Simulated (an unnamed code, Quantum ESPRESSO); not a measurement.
# 2H-WSSe, 1 layer: the energy at a withheld member of a series

**Set-up.** Quantum ESPRESSO 7.5, PBE, GBRV ultrasoft. Cell and atoms are first relaxed; each strained cell is then held and the atoms relax in it. A periodic run with 15 Å of vacuum in the starting cell and a dipole correction gives the vacuum levels, and bands follow along a path. The bands are repeated with spin-orbit coupling and fully relativistic files. The series steps biaxial strain. Energies count from the lowest.

```
biaxial strain  energy (eV)
          -4 %       0.1636
          -3 %       0.0909
          -2 %       0.0404
          -1 %       0.0105
           0 %       0.0000
           1 %       0.0077
           2 %       0.0324
           3 %       0.0733
```

**Question.** What is the energy at 4 %?

By hand: The rows at 2 % and 3 % give a slope of (0.0733 − (0.0324))/(3 − (2)) = 0.0409, so a straight line gives 0.1142 eV. A parabola through these and the row at 1 % gives 0.1304 eV.

What the calculation gave: 0.1293 eV. The line misses by −0.0151 and the parabola by +0.0011 eV. The parabola does better.

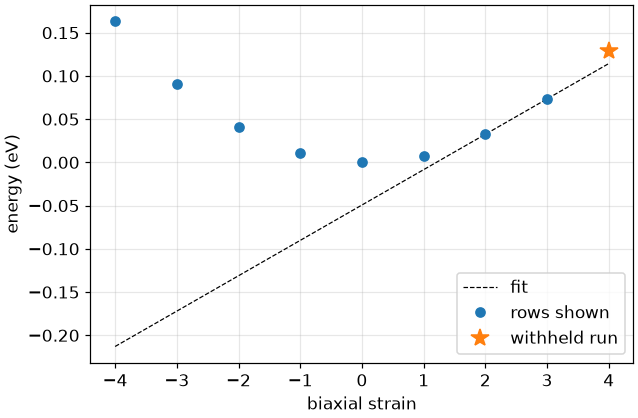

The rows shown, the fit and the withheld run.

**Limits.** Semilocal gaps are too small; the 1×1 cell can't ripple over many cells under compression as a free sheet would. These values are without spin-orbit coupling.

Wall times in the study that this comes from, which may hold more runs than are used here (WSeS, 3 atoms), all on 4 MPI ranks of Arm Neoverse V1, shared host:

| program | run | level | k-mesh | cutoff | runs | wall time |
| --- | --- | --- | --- | --- | --- | --- |
| Quantum ESPRESSO's pw.x | relaxation of atoms | PBE | 12×12×1 | 50 Ry | 9 | 26 s to 1.7 min each |
| Quantum ESPRESSO's pw.x | SCF | PBE | 12×12×1 | 40 Ry | 9 | 36 to 41 s each |
| Quantum ESPRESSO's pp.x | post-processing | PBE | – | – | 9 | 1.2 s each |
| Quantum ESPRESSO's pw.x | bands at fixed density | PBE | – | 40 Ry | 9 | 19 to 21 s each |
| Quantum ESPRESSO's pw.x | SCF | PBE, spin-orbit | 6×6×1 | 78 Ry | 9 | 56 to 65 s each |
| Quantum ESPRESSO's pw.x | bands at fixed density | PBE, spin-orbit | – | 78 Ry | 9 | 2.8 to 3.2 min each |

Each time is that of one step. Some steps read the files of earlier runs, which need not all be listed here.

[Logs are printed without paths, hosts, clocks, repeated set-up lines and the standing remarks that a program may print on its own settings, such as how far it seeks lower states.]
